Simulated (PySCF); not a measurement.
NMR shielding calculation, with input and output: C10H17S2 (charge +1)

C10H17S2, charge +1, computed with GIAO wB97X-D/pcSseg-1 NMR shielding, non-relativistic, gas phase (PySCF 2.14.0).

The geometry comes from this level: PBE0-D3(BJ)/def2-SVP. Figures and captions count atoms from 1; the log counts them from 0 in places.

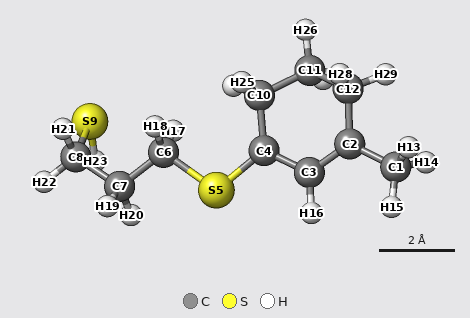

Figure 1. The structure (ball-and-stick view, seen at a tilt; atoms are numbered from 1 in the order of the input).

## Results in brief

- outcome: converged
- total energy: −1187.210750 hartree
- HOMO: −11.67 eV
- LUMO: −5.49 eV
- isotropic shielding, C: −53.3 to 162.9 ppm
- isotropic shielding, S: 221.2 to 605.6 ppm
- isotropic shielding, H: 24.1 to 30.0 ppm
- hardware: 8 threads of Intel Xeon @ 2.90GHz (Ice Lake), 64 GiB of memory available, shared host
- wall time: 1.9 min (CPU time 5.3 min)
- peak memory: 4.6 GiB

## Input
```
{"job": {"kind": "nmr", "xc": "wB97X-D", "basis": "pcSseg-1", "pop": false}, "charge": 1, "multiplicity": 1}
C     -4.791869     1.448280     0.316300
C     -3.568327     0.616368     0.315347
C     -2.324864     1.180272     0.150352
C     -1.143305     0.406963     0.236716
S      0.304859     1.261603     0.158883
C      1.633045     0.042535     0.327272
C      2.975550     0.750136     0.208423
C      4.127053    -0.249722     0.189400
S      4.033665    -1.489623    -1.139619
C     -1.214091    -1.067063     0.447164
C     -2.541826    -1.647126    -0.020138
C     -3.718846    -0.852554     0.519028
H     -5.443108     1.175560     1.162939
H     -5.377242     1.223193    -0.593945
H     -4.582553     2.524766     0.341968
H     -2.237628     2.261185     0.008761
H      1.547112    -0.707043    -0.477700
H      1.527025    -0.460488     1.301125
H      3.119333     1.448873     1.049513
H      2.997930     1.352663    -0.715505
H      4.146899    -0.838982     1.119913
H      5.088253     0.280362     0.133521
H      4.285601    -0.642993    -2.162481
H     -0.367885    -1.568521    -0.043666
H     -1.069670    -1.236901     1.533431
H     -2.612338    -2.699555     0.287191
H     -2.570038    -1.634880    -1.121841
H     -3.841539    -1.010383     1.609997
H     -4.668948    -1.190324     0.075938
```

The first line tells a small driver script what to run in PySCF; the rest is the geometry in Å.

## What the program printed
```
coarse grid: 24648 points
cycle   1  E = -1187.0560140756  dE =  2.256e+00  |g| = 4.529e-01  |ddm| = 4.916e+00
cycle   2  E = -1187.0888933295  dE = -3.288e-02  |g| = 3.841e-01  |ddm| = 1.083e+00
cycle   3  E = -1187.1231519496  dE = -3.426e-02  |g| = 7.464e-02  |ddm| = 4.281e-01
cycle   4  E = -1187.1244172126  dE = -1.265e-03  |g| = 3.716e-02  |ddm| = 1.217e-01
cycle   5  E = -1187.1247621249  dE = -3.449e-04  |g| = 6.816e-03  |ddm| = 4.708e-02
cycle   6  E = -1187.1247757414  dE = -1.362e-05  |g| = 2.391e-03  |ddm| = 1.172e-02
cycle   7  E = -1187.1247776322  dE = -1.891e-06  |g| = 7.668e-04  |ddm| = 4.167e-03
final grid: 226896 points
cycle   8  E = -1187.2107405927  dE = -3.490e-04  |g| = 5.976e-03  |ddm| = 6.634e-02
cycle   9  E = -1187.2107467655  dE = -6.173e-06  |g| = 3.881e-03  |ddm| = 1.172e-02
cycle  10  E = -1187.2107499480  dE = -3.182e-06  |g| = 9.367e-04  |ddm| = 4.029e-03
cycle  11  E = -1187.2107502060  dE = -2.581e-07  |g| = 4.292e-04  |ddm| = 1.603e-03
cycle  12  E = -1187.2107502538  dE = -4.771e-08  |g| = 1.120e-04  |ddm| = 5.284e-04
cycle  13  E = -1187.2107502583  dE = -4.548e-09  |g| = 3.859e-05  |ddm| = 2.226e-04
cycle  14  E = -1187.2107502591  dE = -7.826e-10  |g| = 1.597e-05  |ddm| = 9.049e-05
```

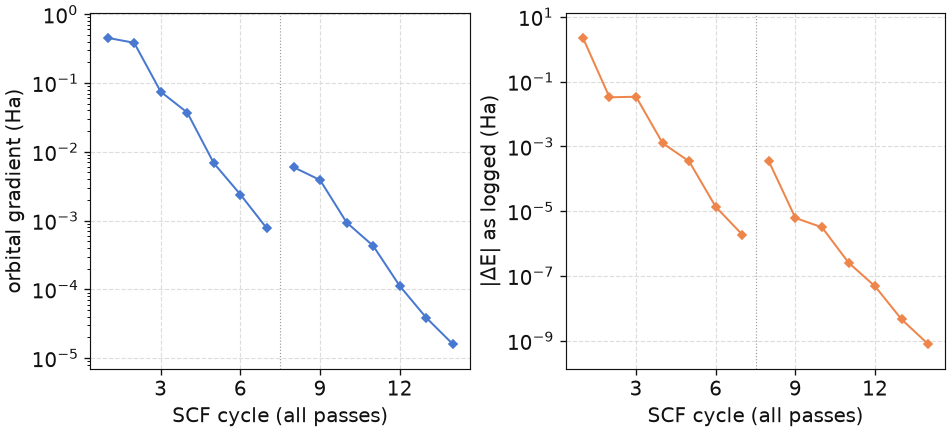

Figure 2. Convergence of the self-consistent field: orbital gradient and size of the energy change against the SCF cycle. The dotted line marks the change from a coarse to the final integration grid. The first 7 cycles use a coarse grid, the final grid takes over at cycle 8, and the field converges after 14 cycles in all.

```
converged SCF energy = -1187.2107502591

GIAO shielding tensors (ppm)
atom      isotropic    diamagn.    paramagn.     s11        s22        s33       span
  0 C      153.319     240.902     -87.583    134.335    145.079    180.542     46.207
  1 C      -26.568     265.702    -292.269   -136.844   -106.714    163.855    300.698
  2 C       50.486     257.529    -207.043    -45.491     55.130    141.819    187.309
  3 C      -53.329     269.185    -322.515   -188.080   -119.265    147.357    335.437
  4 S      221.212    1062.961    -841.749    -43.945    335.836    371.745    415.690
  5 C      146.652     260.764    -114.112    127.559    146.732    165.665     38.106
  6 C      154.569     247.330     -92.761    145.476    148.897    169.335     23.858
  7 C      156.678     245.984     -89.306    137.550    162.811    169.672     32.122
  8 S      605.561    1054.731    -449.170    450.938    517.036    848.710    397.772
  9 C      149.461     251.647    -102.186    129.606    155.414    163.362     33.756
 10 C      162.865     248.021     -85.156    152.087    166.803    169.703     17.616
 11 C      149.531     251.996    -102.465    132.313    154.572    161.709     29.396
 12 H       28.643      22.232       6.411     24.517     27.527     33.884      9.366
 13 H       28.522      22.861       5.661     24.985     26.586     33.996      9.011
 14 H       28.780      25.659       3.122     24.173     27.907     34.260     10.088
 15 H       24.056      35.227     -11.171     20.960     21.840     29.368      8.408
 16 H       26.985      34.178      -7.192     19.437     27.948     33.572     14.135
 17 H       28.881      36.153      -7.272     23.134     30.628     32.881      9.746
 18 H       29.170      30.559      -1.390     23.386     28.764     35.359     11.974
 19 H       30.016      32.017      -2.001     24.978     30.071     34.999     10.021
 20 H       29.316      27.608       1.708     23.541     28.180     36.228     12.688
 21 H       28.138      24.769       3.370     21.011     27.346     36.059     15.049
 22 H       29.624      29.493       0.131     22.795     26.765     39.312     16.517
 23 H       28.138      35.225      -7.087     21.518     28.062     34.833     13.315
 24 H       28.863      33.225      -4.362     23.866     29.301     33.422      9.556
 25 H       29.249      29.250      -0.001     23.399     27.956     36.391     12.992
 26 H       29.560      31.799      -2.238     24.557     28.911     35.213     10.656
 27 H       28.842      29.290      -0.448     24.682     27.793     34.051      9.369
 28 H       28.550      28.216       0.334     23.476     28.153     34.022     10.546
```

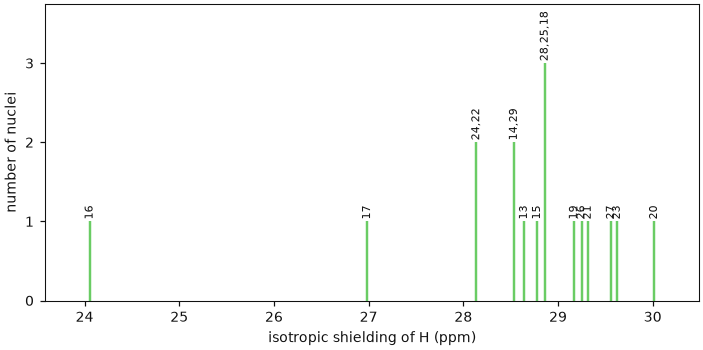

Figure 3. Isotropic shieldings of the hydrogen nuclei in this fixed geometry, labelled by atom number; shielding grows to the right, so chemical shift grows to the left. The least shielded is H16 (24.1 ppm), the most shielded H20 (30.0 ppm).
